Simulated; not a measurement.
System: V wire along [100], 24 atoms a period.

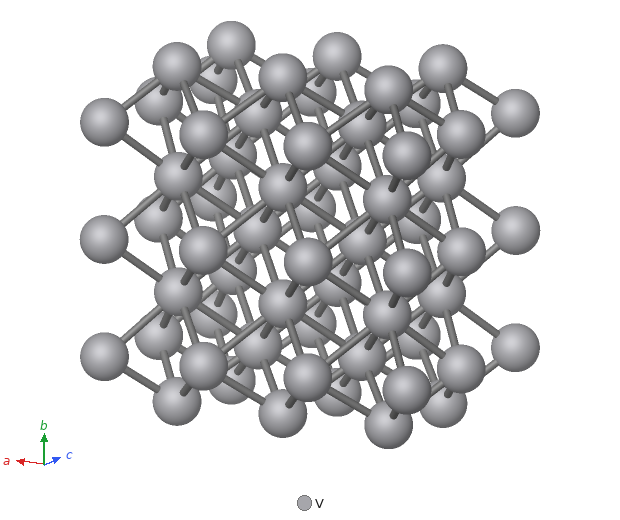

The structure (vanadium grey). 1×1×2 cells are drawn. Some periodic images of atoms are drawn too.

The cell holds 24 atoms: 24 V. Its edges and angles: a = 15.770 Å, b = 15.770 Å, c = 2.928 Å, α = 90.0°, β = 90.0°, γ = 90.0°. Vacuum lies along a and b. The structure's axis is c.

```xyz
24
Lattice="15.7700 0.0000 0.0000 0.0000 15.7700 0.0000 0.0000 0.0000 2.9275" Properties=species:S:1:pos:R:3
V     3.5472    4.8491    0.0000
V     3.5356    7.8850    0.0000
V     3.5472   10.9209    0.0000
V     6.3903    4.8877    0.0000
V     6.3796    7.8850    0.0000
V     6.3903   10.8823    0.0000
V     9.3797    4.8877    0.0000
V     9.3904    7.8850    0.0000
V     9.3797   10.8823    0.0000
V    12.2228    4.8491    0.0000
V    12.2344    7.8850    0.0000
V    12.2228   10.9209    0.0000
V     4.8491    3.5472    1.4638
V     4.8877    6.3903    1.4638
V     4.8877    9.3797    1.4638
V     4.8491   12.2228    1.4638
V     7.8850    3.5356    1.4638
V     7.8850    6.3796    1.4638
V     7.8850    9.3904    1.4638
V     7.8850   12.2344    1.4638
V    10.9209    3.5472    1.4638
V    10.8823    6.3903    1.4638
V    10.8823    9.3797    1.4638
V    10.9209   12.2228    1.4638
```

Level of theory: DFT PBE, plane waves, PAW; bands of a perfect wire; PAW set soft_1. Settings: cutoff 420 eV, 1×1×28 k-mesh, Fermi-Dirac occupations, smearing width 0.05 eV, PAW set soft 1. This run has no spin polarisation, although V can carry a moment.

Q: Give the electronic bands at this level of theory.

An even count of 312 valence electrons could fill 156 bands, but bands overlap in energy here, so the system is a metal. Of the bands kept, 12 cross the Fermi level on this path.

The electronic bands at the labelled points (eV, zero at the Fermi level; # counts the bands kept):

| point | #46 | #47 | #48 | #49 | #50 | #51 | #52 | #53 |
| --- | --- | --- | --- | --- | --- | --- | --- | --- |
| Γ | 0.13 | 0.18 | 0.18 | 0.20 | 0.20 | 0.25 | 0.29 | 0.33 |
| Z | -0.12 | -0.10 | -0.10 | 0.24 | 0.24 | 0.44 | 0.44 | 0.51 |

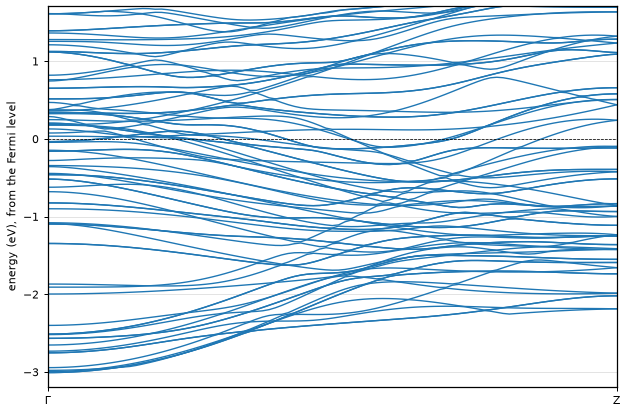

Electronic bands along the path.

The run (SCF, bands and DOS, PBE, V, 24 atoms, k-mesh 1×1×28, cutoff 420 eV) took 4.9 min on 4 threads of Intel Xeon Platinum 8259CL at 2.50GHz (Skylake/Cascade Lake), shared host.

[Logs are printed without paths, hosts, clocks, repeated set-up lines and the standing remarks that a program may print on its own settings, such as how far it seeks lower states.]

[Hosts, paths, dates, database ids (printed as entryN), source tags and the programs' standing remarks are cut or masked in the printed files.]
